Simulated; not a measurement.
# Atomic motion in the optical modes of Ga₂AsP

Ga₂AsP (space group P4̄m2, No. 115). Drawn are two of the zone-centre modes. The arrows give direction and relative size of each atom's displacement. Modes computed with PBEsol by linear response, at the computed lattice constants.

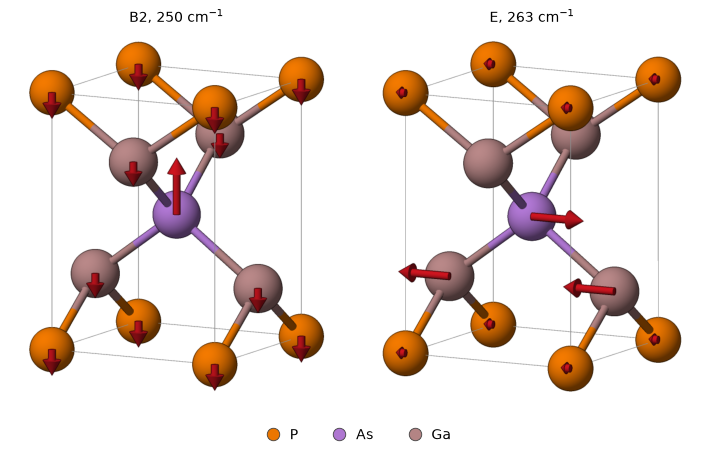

- The B2 mode at 250 cm⁻¹: As has 69 % of the kinetic energy. It absorbs infrared light.
- The E mode at 263 cm⁻¹ is twofold, so the motion can also point elsewhere; in it As has 52 % of the kinetic energy. It absorbs infrared light.
- For polar vibrations these are the transverse frequencies; the longitudinal partner, which the crystal's own electric field lifts, lies higher.

This is a hypothetical crystal: its structure was drawn up for calculations, not measured.

The run (DFPT phonons, PBEsol, Ga2AsP, 4 atoms, k-mesh 8×8×6, cutoff 420 eV) took 3 min on 2 threads of Intel Xeon Platinum 8488C (Sapphire Rapids), shared host.
